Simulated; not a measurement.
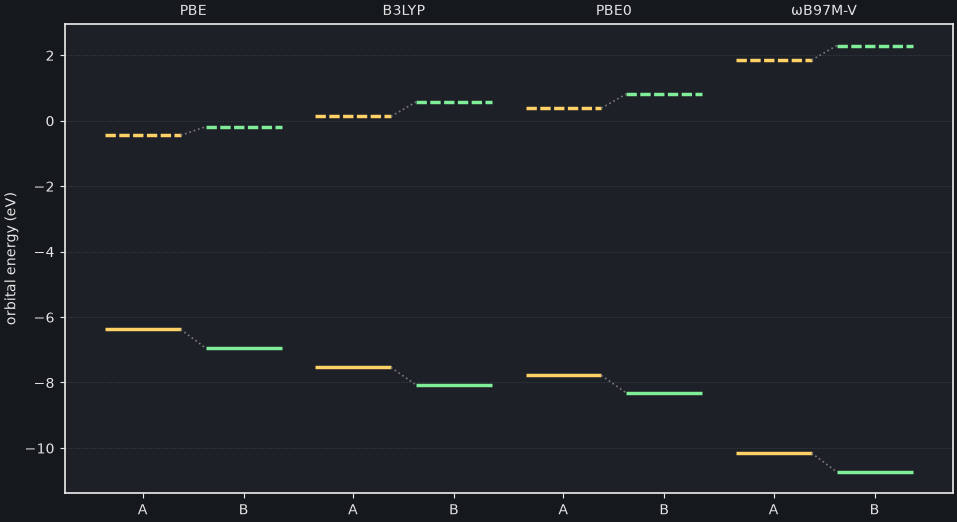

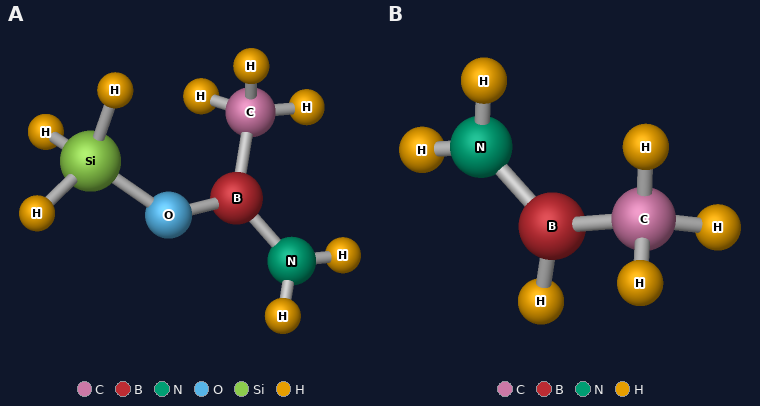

One change: A, CH₈BNOSi (SMILES CB(N)O[SiH3]), becomes B, CH₆BN (SMILES CBN). SiH₃O (bound through O) on B is replaced by H. HOMO (solid) and LUMO (dashed) computed in def2-TZVPP at PBE0-D4/def2-TZVP geometries, both minima by their frequencies, gas phase. Empty levels above zero depend strongly on the basis.

Question: What does the change do to HOMO and LUMO?

Answer: PBE: the HOMO falls by 0.58 eV, the LUMO rises by 0.27 eV, and the separation goes from 5.93 to 6.77 eV. B3LYP: the HOMO falls by 0.54 eV, the LUMO rises by 0.45 eV, and the separation goes from 7.67 to 8.65 eV. PBE0: the HOMO falls by 0.54 eV, the LUMO rises by 0.44 eV, and the separation goes from 8.16 to 9.14 eV. ωB97M-V: the HOMO falls by 0.58 eV, the LUMO rises by 0.44 eV, and the separation goes from 12.00 to 13.02 eV.

Question: Do the functionals agree on the effect?

Answer: They agree on the direction for both levels; the HOMO shift lies between −0.58 and −0.54 eV and the LUMO shift between 0.27 and 0.45 eV, while the separations themselves differ by up to 6.3 eV between functionals.

Note: one conformer of each flexible molecule.
